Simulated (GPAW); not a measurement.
# Screening of a field by 2H-WSeTe monolayer

Aim: the dipole that a field along the normal induces in 2H-WSeTe monolayer.

Calculated with GPAW 26.7.0; GPAW, PAW setups; layer in a repeated cell with vacuum, relaxation of atoms and in-plane cell, in the first sound run; inputs show where later runs differ.

**1. The structure**

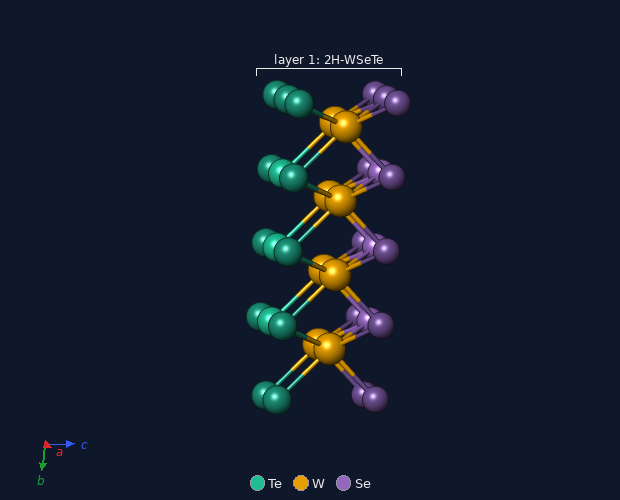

The cell as given, from the side, with the c axis across the page (tellurium teal, tungsten orange, selenium purple). 1×3×1 cells are drawn. Some periodic images of atoms are drawn too.

The cell holds 3 atoms: 1 Te, 1 W and 1 Se. Cell: a = 3.435 Å, b = 3.435 Å, c = 21.858 Å, α = 90.0°, β = 90.0°, γ = 120.0°. Vacuum lies along c.

**2. Relaxing the atoms**

Forces are removed first; all later runs use this geometry.

Contents of run.py:

```python
import json
import numpy as np
from ase import Atoms
from ase.filters import FrechetCellFilter
from ase.optimize import BFGS
from gpaw import GPAW, PW

slab = Atoms(
    ['Te', 'W', 'Se'],
    positions=[
        [-0.00000, 1.98320, 9.00000],
        [0.00000, 0.00000, 11.05793],
        [-0.00000, 1.98320, 12.85755]],
    cell=[[3.435, 0.0, 0.0], [-1.7175, 2.9748, 0.0], [0.0, 0.0, 21.8575]],
    pbc=[True, True, True])

slab.calc = GPAW(mode=PW(600), xc='PBE', kpts={'size': (9, 9, 1), 'gamma': True},
                 occupations={'name': 'fermi-dirac', 'width': 0.05}, nbands='160%',
                 convergence={'density': 1e-05}, maxiter=200,
                 symmetry={'tolerance': 1e-3}, txt='slab.txt')
result = {}
# The in-plane cell is free; stress needs a cell that repeats along all three vectors
path = []
opt = BFGS(FrechetCellFilter(slab, mask=[1, 1, 0, 0, 0, 1]), maxstep=0.2)
opt.attach(lambda: path.append((slab.get_potential_energy(), slab.positions.tolist(), slab.get_forces().tolist())))
result['relaxed'] = bool(opt.run(fmax=0.02, steps=45))
result['path'] = path
result['cell'] = slab.cell.tolist()
print('in-plane lattice', slab.cell.cellpar().round(4)[[0, 1, 5]])
energy = slab.get_potential_energy()
fermi = slab.calc.get_fermi_level()
v = slab.calc.get_electrostatic_potential().mean((0, 1)) - fermi
n = slab.calc.get_pseudo_density().mean((0, 1))
L = slab.cell[2, 2]
z = np.arange(len(v)) * L / len(v)
low, high = slab.positions[:, 2].min(), slab.positions[:, 2].max()
below, above = np.interp([low - 6.8, high + 6.8], z, v)
slopes = [np.interp(x, z, np.gradient(v, z)) for x in (low - 6.8, high + 6.8)]
eps = np.array([[slab.calc.get_eigenvalues(k, s) for k in range(len(slab.calc.get_ibz_k_points()))]
                for s in range(slab.calc.get_number_of_spins())]) - fermi
top, bottom = eps[eps < 0].max(), eps[eps > 0].min()
dipole = slab.get_dipole_moment()[2]
print(f'energy {energy:.4f} eV, Fermi level {fermi:.4f} eV, dipole {dipole:.5f} e A')
print(f'potential 6.8 A off the faces, from the Fermi level: lower {below:.4f} eV, upper {above:.4f} eV')
print(f'slope of the potential there: lower {slopes[0]:.5f}, upper {slopes[1]:.5f} eV/A')
print(f'nearest levels on the mesh: {top:.4f} and {bottom:.4f} eV')
print('magnetic moment', round(slab.get_magnetic_moment(), 3))
result.update(energy=energy, fermi=fermi, dipole=dipole, below=below, above=above, slopes=slopes, edges=[top, bottom],
              z=z.tolist(), v=v.tolist(), n=n.tolist(), positions=slab.positions.tolist(),
              forces=slab.get_forces(apply_constraint=False).tolist(), moments=slab.get_magnetic_moments().tolist())
json.dump(result, open('result.json', 'w'))
```

On the command line:

```bash
$ OMP_NUM_THREADS=1 OPENBLAS_NUM_THREADS=1 python run.py
```

The program printed:

```text
Step          Energy          fmax
BFGS:    0      -18.724262        2.247561
BFGS:    1      -18.872736        1.840179
BFGS:    2      -19.103582        0.788840
BFGS:    3      -19.131217        0.311748
BFGS:    4      -19.136688        0.303065
BFGS:    5      -19.153296        0.238390
BFGS:    6      -19.155301        0.168438
BFGS:    7      -19.156165        0.028074
BFGS:    8      -19.156182        0.003978
in-plane lattice [  3.4326   3.4326 120.    ]
energy -19.1562 eV, Fermi level -0.2130 eV, dipole -0.05271 e A
potential 6.8 A off the faces, from the Fermi level: lower 4.1555 eV, upper 4.3584 eV
slope of the potential there: lower -0.04255, upper -0.04265 eV/A
nearest levels on the mesh: -0.6778 and 0.6804 eV
magnetic moment 0.0
```

The job ended after 8.7 min (1 thread of Arm Neoverse N1, shared host; peak memory 0.4 GiB).

This step gave:

- dipole along the normal: -0.05271 e·Å
- levels nearest the Fermi level on the mesh: -0.6778, 0.6804 eV from the Fermi level

Table of electrostatic potential energy of an electron (without an applied field's), less the Fermi level, planar mean by z:

| z (Å) | electrostatic potential energy of an electron (without an applied field's), less the Fermi level, planar mean (eV) |
| --- | --- |
| 0 | 4.26 |
| 2 | 4.17 |
| 4 | 4.09 |
| 6 | 3.99 |
| 8 | 1.40 |
| 10 | -5.66 |
| 12 | -6.24 |
| 14 | 3.61 |
| 16 | 4.50 |
| 18 | 4.42 |
| 20 | 4.34 |

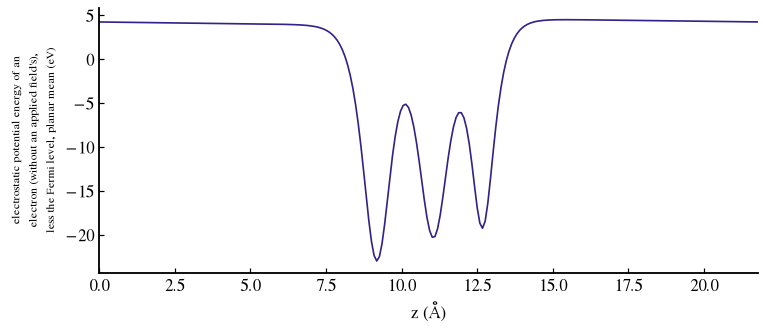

Electrostatic potential energy of an electron (without an applied field's), less the Fermi level, planar mean against z.

The pseudo valence density, planar mean oscillates, so the rows of the table below give means over windows of 1 Å about each position, cut where the curve ends. Its maxima inside the range that stand out by 2 % of the span (Å: e/Å³): 8.7: 0.309, 11.0: 1.30, 13.1: 0.355. Its minima: 9.1: 0.124, 12.8: 0.219.

Pseudo valence density, planar mean against z; means over each step:

| z (Å) | pseudo valence density, planar mean (e/Å³) |
| --- | --- |
| 5 | 3.4e-5 |
| 6 | 5.5e-4 |
| 7 | 0.00929 |
| 8 | 0.125 |
| 9 | 0.224 |
| 10 | 0.393 |
| 11 | 0.981 |
| 12 | 0.463 |
| 13 | 0.282 |
| 14 | 0.0674 |
| 15 | 0.00351 |
| 16 | 2.0e-4 |
| 17 | 1.2e-5 |

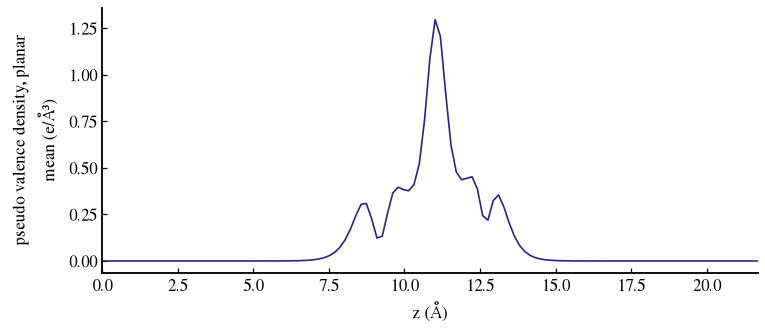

Pseudo valence density, planar mean against z.

The relaxation lowered the energy of the cell by 0.432 eV (energies extrapolated to zero smearing; the optimiser's log prints free energies). The largest force left on a free atom is 0.0040 eV/Å.

**3. The slab's potential**

With the geometry fixed, the planar mean of the potential gives the vacuum level on each side.

This step: GPAW, PAW setups; slab in vacuum (GPAW 26.7.0).

The cell differs from the one that the last finished run ended in (c 21.858 → 21.495 Å).

run.py: that of step 2 with these lines changed.

```diff
@@ -3,4 +3,2 @@
 from ase import Atoms
-from ase.filters import FrechetCellFilter
-from ase.optimize import BFGS
 from gpaw import GPAW, PW
@@ -10,21 +8,14 @@
     positions=[
-        [-0.00000, 1.98320, 9.00000],
-        [0.00000, 0.00000, 11.05793],
-        [-0.00000, 1.98320, 12.85755]],
-    cell=[[3.435, 0.0, 0.0], [-1.7175, 2.9748, 0.0], [0.0, 0.0, 21.8575]],
-    pbc=[True, True, True])
+        [0.00000, 1.98181, 9.00000],
+        [0.00000, 0.00000, 10.86944],
+        [0.00000, 1.98181, 12.49548]],
+    cell=[[3.43259, -0.0, 0.0], [-1.7163, 2.97272, 0.0], [0.0, 0.0, 21.4955]],
+    pbc=[True, True, False])
 
-slab.calc = GPAW(mode=PW(600), xc='PBE', kpts={'size': (9, 9, 1), 'gamma': True},
+slab.calc = GPAW(mode=PW(400), xc='PBE', kpts={'size': (9, 9, 1), 'gamma': True},
                  occupations={'name': 'fermi-dirac', 'width': 0.05}, nbands='160%',
                  convergence={'density': 1e-05}, maxiter=200,
+                 poissonsolver={'dipolelayer': 'xy'},
                  symmetry={'tolerance': 1e-3}, txt='slab.txt')
 result = {}
-# The in-plane cell is free; stress needs a cell that repeats along all three vectors
-path = []
-opt = BFGS(FrechetCellFilter(slab, mask=[1, 1, 0, 0, 0, 1]), maxstep=0.2)
-opt.attach(lambda: path.append((slab.get_potential_energy(), slab.positions.tolist(), slab.get_forces().tolist())))
-result['relaxed'] = bool(opt.run(fmax=0.02, steps=45))
-result['path'] = path
-result['cell'] = slab.cell.tolist()
-print('in-plane lattice', slab.cell.cellpar().round(4)[[0, 1, 5]])
 energy = slab.get_potential_energy()
```

The program printed:

```text
energy -19.1222 eV, Fermi level -0.1490 eV, dipole -0.03858 e A
potential 6.8 A off the faces, from the Fermi level: lower 3.9228 eV, upper 4.6029 eV
slope of the potential there: lower 0.00004, upper -0.00004 eV/A
nearest levels on the mesh: -0.6781 and 0.6807 eV
magnetic moment 0.0
```

Wall time 35 s (1 thread); peak memory 0.19 GiB.

This step gave:

```yaml
dipole_along_the_normal: -0.03858 e·Å
levels_nearest_the_fermi_level_on_the_mesh: -0.6781, 0.6807 eV from the Fermi level
upper_work_function: 4.603 eV
lower_work_function: 3.923 eV
upper_ionisation_energy: 5.281 eV
```

Table of electrostatic potential energy of an electron (without an applied field's), less the Fermi level, planar mean by z:

| z (Å) | electrostatic potential energy of an electron (without an applied field's), less the Fermi level, planar mean (eV) |
| --- | --- |
| 0 | 4.26 |
| 1 | 3.92 |
| 2 | 3.92 |
| 3 | 3.92 |
| 4 | 3.92 |
| 5 | 3.92 |
| 6 | 3.91 |
| 7 | 3.67 |
| 8 | -0.283 |
| 9 | -22.8 |
| 10 | -5.24 |
| 11 | -19.3 |
| 12 | -8.54 |
| 13 | -5.77 |
| 14 | 4.04 |
| 15 | 4.57 |
| 16 | 4.60 |
| 17 | 4.60 |
| 18 | 4.60 |
| 19 | 4.60 |
| 20 | 4.60 |
| 21 | 4.60 |

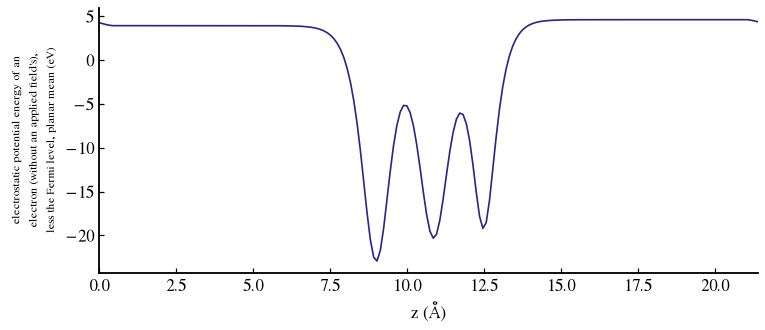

Electrostatic potential energy of an electron (without an applied field's), less the Fermi level, planar mean against z.

The pseudo valence density, planar mean oscillates, so the rows of the table below give means over windows of 1 Å about each position, cut where the curve ends. Its maxima inside the range that stand out by 2 % of the span (Å: e/Å³): 8.4: 0.304, 11.0: 1.26, 12.9: 0.358. Its minima: 9.0: 0.114, 12.5: 0.212.

The pseudo valence density, planar mean by z; means over each step:

| z (Å) | pseudo valence density, planar mean (e/Å³) |
| --- | --- |
| 5 | 6.0e-5 |
| 6 | 9.7e-4 |
| 7 | 0.0159 |
| 8 | 0.171 |
| 9 | 0.232 |
| 10 | 0.458 |
| 11 | 0.961 |
| 12 | 0.406 |
| 13 | 0.259 |
| 14 | 0.0412 |
| 15 | 0.00212 |
| 16 | 1.1e-4 |

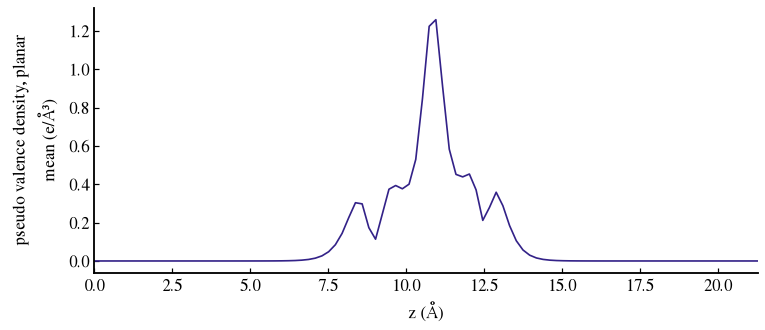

Pseudo valence density, planar mean against z.

The layer is gapped, so the Fermi level lies somewhere inside the gap, set by smearing and numerics, and these work functions are no property of the material; the band edges below the vacuum level are. The potential is flat to 4.5e-5 eV/Å where it is read, so the vacuum is wide enough.

**4. Field on**

A uniform field along the normal polarises the slab; the atoms stay fixed, so this is the electronic response alone.

run.py: that of step 3 with these lines changed.

```diff
@@ -4,2 +4,3 @@
 from gpaw import GPAW, PW
+from gpaw.external import ConstantElectricField
 
@@ -18,2 +19,3 @@
                  poissonsolver={'dipolelayer': 'xy'},
+                 external=ConstantElectricField(-0.2, [0, 0, 1]),
                  symmetry={'tolerance': 1e-3}, txt='slab.txt')
```

The program printed:

```text
energy -19.1366 eV, Fermi level -0.1320 eV, dipole -0.10524 e A
potential 6.8 A off the faces, from the Fermi level: lower 3.3066 eV, upper 5.1729 eV
slope of the potential there: lower 0.00004, upper -0.00004 eV/A
nearest levels on the mesh: -0.6769 and 0.6792 eV
magnetic moment 0.0
```

The job ended after 2 min (1 thread; peak memory 0.27 GiB).

Numbers from this step:

| Quantity | Value |
| --- | --- |
| dipole along the normal | -0.1052 e·Å |
| levels nearest the Fermi level on the mesh | -0.6769, 0.6792 eV from the Fermi level |
| potential below the slab, the applied field's own ramp left out | 3.307 eV from the Fermi level |
| potential above the slab, the applied field's own ramp left out | 5.173 eV from the Fermi level |

The electrostatic potential energy of an electron (without an applied field's), less the Fermi level, planar mean by z:

| z (Å) | electrostatic potential energy of an electron (without an applied field's), less the Fermi level, planar mean (eV) |
| --- | --- |
| 0 | 4.24 |
| 1 | 3.31 |
| 2 | 3.31 |
| 3 | 3.31 |
| 4 | 3.31 |
| 5 | 3.31 |
| 6 | 3.29 |
| 7 | 3.07 |
| 8 | -0.795 |
| 9 | -23.2 |
| 10 | -5.39 |
| 11 | -19.3 |
| 12 | -8.30 |
| 13 | -5.34 |
| 14 | 4.58 |
| 15 | 5.14 |
| 16 | 5.17 |
| 17 | 5.17 |
| 18 | 5.17 |
| 19 | 5.17 |
| 20 | 5.17 |
| 21 | 5.17 |

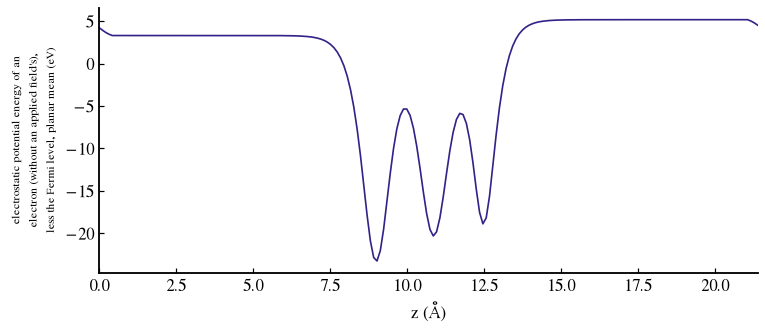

Electrostatic potential energy of an electron (without an applied field's), less the Fermi level, planar mean, plotted against z.

The dipole is now -0.105 e Å, against -0.039 in the run without a field.

**5. In a field**

run.py: that of step 4 with these lines changed.

```diff
@@ -19,3 +19,3 @@
                  poissonsolver={'dipolelayer': 'xy'},
-                 external=ConstantElectricField(-0.2, [0, 0, 1]),
+                 external=ConstantElectricField(-0.1, [0, 0, 1]),
                  symmetry={'tolerance': 1e-3}, txt='slab.txt')
```

The program printed:

```text
energy -19.1277 eV, Fermi level -0.1399 eV, dipole -0.07180 e A
potential 6.8 A off the faces, from the Fermi level: lower 3.6139 eV, upper 4.8871 eV
slope of the potential there: lower 0.00004, upper -0.00004 eV/A
nearest levels on the mesh: -0.6775 and 0.6799 eV
magnetic moment 0.0
```

The job ended after 1.9 min (1 thread; peak memory 0.27 GiB).

Numbers from this step:

```yaml
dipole_along_the_normal: -0.07180 e·Å
levels_nearest_the_fermi_level_on_the_mesh: -0.6775, 0.6799 eV from the Fermi level
potential_below_the_slab_the_applied_field_s_own_ramp_left_out: 3.614 eV from the Fermi level
potential_above_the_slab_the_applied_field_s_own_ramp_left_out: 4.887 eV from the Fermi level
```

Electrostatic potential energy of an electron (without an applied field's), less the Fermi level, planar mean against z:

| z (Å) | electrostatic potential energy of an electron (without an applied field's), less the Fermi level, planar mean (eV) |
| --- | --- |
| 0 | 4.25 |
| 2 | 3.61 |
| 4 | 3.61 |
| 6 | 3.60 |
| 8 | -0.540 |
| 10 | -5.32 |
| 12 | -8.42 |
| 14 | 4.31 |
| 16 | 4.89 |
| 18 | 4.89 |
| 20 | 4.89 |

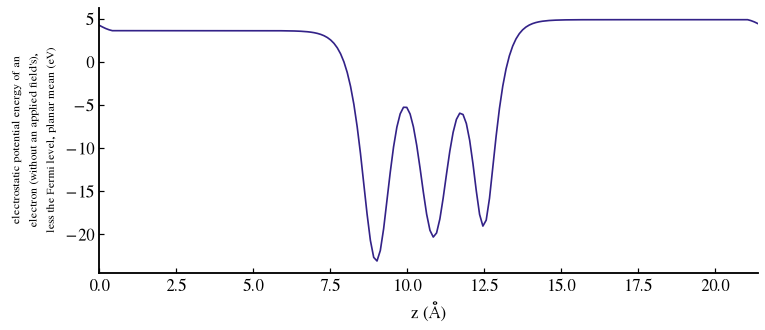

Electrostatic potential energy of an electron (without an applied field's), less the Fermi level, planar mean, plotted against z.

The dipole is now -0.0718 e Å, against -0.039 in the run without a field.

**6. In a field**

run.py: that of step 5 with these lines changed.

```diff
@@ -19,3 +19,3 @@
                  poissonsolver={'dipolelayer': 'xy'},
-                 external=ConstantElectricField(-0.1, [0, 0, 1]),
+                 external=ConstantElectricField(-0.05, [0, 0, 1]),
                  symmetry={'tolerance': 1e-3}, txt='slab.txt')
```

The program printed:

```text
energy -19.1246 eV, Fermi level -0.1443 eV, dipole -0.05507 e A
potential 6.8 A off the faces, from the Fermi level: lower 3.7681 eV, upper 4.7448 eV
slope of the potential there: lower 0.00004, upper -0.00004 eV/A
nearest levels on the mesh: -0.6778 and 0.6803 eV
magnetic moment 0.0
```

Run time: 1.9 min. Hardware: 1 thread; peak memory 0.27 GiB.

**7. In a field**

run.py: that of step 6 with these lines changed.

```diff
@@ -19,3 +19,3 @@
                  poissonsolver={'dipolelayer': 'xy'},
-                 external=ConstantElectricField(-0.05, [0, 0, 1]),
+                 external=ConstantElectricField(0.05, [0, 0, 1]),
                  symmetry={'tolerance': 1e-3}, txt='slab.txt')
```

The program printed:

```text
energy -19.1207 eV, Fermi level -0.1539 eV, dipole -0.02163 e A
potential 6.8 A off the faces, from the Fermi level: lower 4.0779 eV, upper 4.4614 eV
slope of the potential there: lower 0.00003, upper -0.00004 eV/A
nearest levels on the mesh: -0.6784 and 0.6811 eV
magnetic moment 0.0
```

The job ended after 1.9 min (1 thread; peak memory 0.27 GiB).

**8. Field on**

run.py: that of step 7 with these lines changed.

```diff
@@ -19,3 +19,3 @@
                  poissonsolver={'dipolelayer': 'xy'},
-                 external=ConstantElectricField(0.05, [0, 0, 1]),
+                 external=ConstantElectricField(0.1, [0, 0, 1]),
                  symmetry={'tolerance': 1e-3}, txt='slab.txt')
```

The program printed:

```text
energy -19.1201 eV, Fermi level -0.1591 eV, dipole -0.00490 e A
potential 6.8 A off the faces, from the Fermi level: lower 4.2334 eV, upper 4.3203 eV
slope of the potential there: lower 0.00003, upper -0.00004 eV/A
nearest levels on the mesh: -0.6787 and 0.6814 eV
magnetic moment 0.0
```

Wall time 2 min (1 thread); peak memory 0.27 GiB.

The electrostatic potential energy of an electron (without an applied field's), less the Fermi level, planar mean by z:

| z (Å) | electrostatic potential energy of an electron (without an applied field's), less the Fermi level, planar mean (eV) |
| --- | --- |
| 0 | 4.28 |
| 1 | 4.23 |
| 2 | 4.23 |
| 3 | 4.23 |
| 4 | 4.23 |
| 5 | 4.23 |
| 6 | 4.22 |
| 7 | 3.97 |
| 8 | -0.0271 |
| 9 | -22.6 |
| 10 | -5.17 |
| 11 | -19.3 |
| 12 | -8.66 |
| 13 | -5.98 |
| 14 | 3.77 |
| 15 | 4.29 |
| 16 | 4.32 |
| 17 | 4.32 |
| 18 | 4.32 |
| 19 | 4.32 |
| 20 | 4.32 |
| 21 | 4.32 |

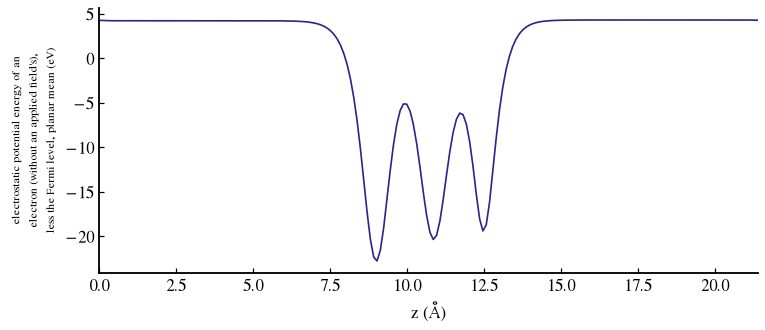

Electrostatic potential energy of an electron (without an applied field's), less the Fermi level, planar mean against z.

The dipole is now -0.00490 e Å, against -0.039 in the run without a field.

**9. In a field**

run.py: that of step 8 with these lines changed.

```diff
@@ -19,3 +19,3 @@
                  poissonsolver={'dipolelayer': 'xy'},
-                 external=ConstantElectricField(0.1, [0, 0, 1]),
+                 external=ConstantElectricField(0.2, [0, 0, 1]),
                  symmetry={'tolerance': 1e-3}, txt='slab.txt')
```

The program printed:

```text
energy -19.1212 eV, Fermi level -0.1704 eV, dipole 0.02859 e A
potential 6.8 A off the faces, from the Fermi level: lower 4.5460 eV, upper 4.0391 eV
slope of the potential there: lower 0.00003, upper -0.00004 eV/A
nearest levels on the mesh: -0.6792 and 0.6823 eV
magnetic moment 0.0
```

It took 2 min on 1 thread; peak memory 0.27 GiB.

Electrostatic potential energy of an electron (without an applied field's), less the Fermi level, planar mean against z:

| z (Å) | electrostatic potential energy of an electron (without an applied field's), less the Fermi level, planar mean (eV) |
| --- | --- |
| 0 | 4.29 |
| 2 | 4.55 |
| 4 | 4.55 |
| 6 | 4.53 |
| 8 | 0.230 |
| 10 | -5.10 |
| 12 | -8.78 |
| 14 | 3.51 |
| 16 | 4.04 |
| 18 | 4.04 |
| 20 | 4.04 |

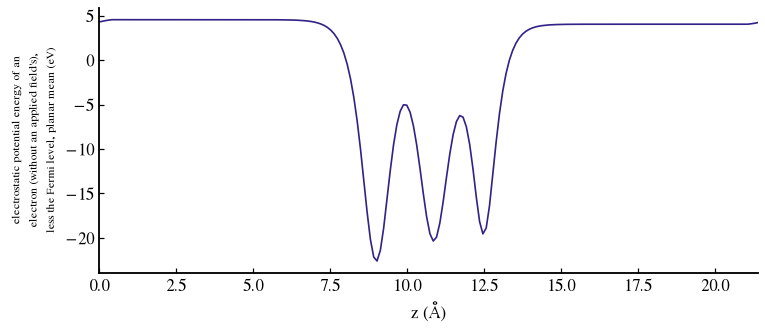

Electrostatic potential energy of an electron (without an applied field's), less the Fermi level, planar mean against z.

The dipole is now 0.0286 e Å, against -0.039 in the run without a field.

(Part 1 of 2 ends here.)

[Logs are printed without paths, hosts, clocks, repeated set-up lines and the standing remarks that a program may print on its own settings, such as how far it seeks lower states.]

[Hosts, paths, dates, database ids (printed as entryN), source tags and the programs' standing remarks are cut or masked in the printed files.]
